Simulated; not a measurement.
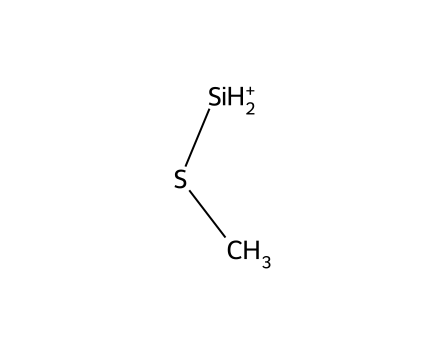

The drawing above gives the connectivity. State: charge +1, singlet. Computed geometry: PBE0-D4/def2-TZVP optimisation. No frequency run is at hand to confirm it as a minimum.

What does the molecule look like in three dimensions?

Formula CH₅SSi⁺. Its SMILES string is `CS[SiH2+]`. It has no ring. Among its groups: Si–H bond. This geometry has Cs symmetry. Coordination: 1 C tetrahedral; 1 S bent; 1 Si trigonal planar.

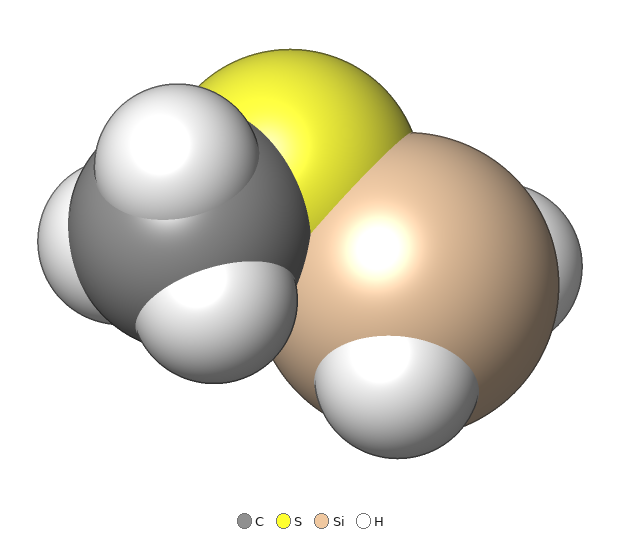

Cost: the PBE0-D4/def2-TZVP relaxation behind this (8 atoms in its input) took 49 s of wall time on 2 threads of Arm Neoverse V1. The host was shared, and the program was a development build.
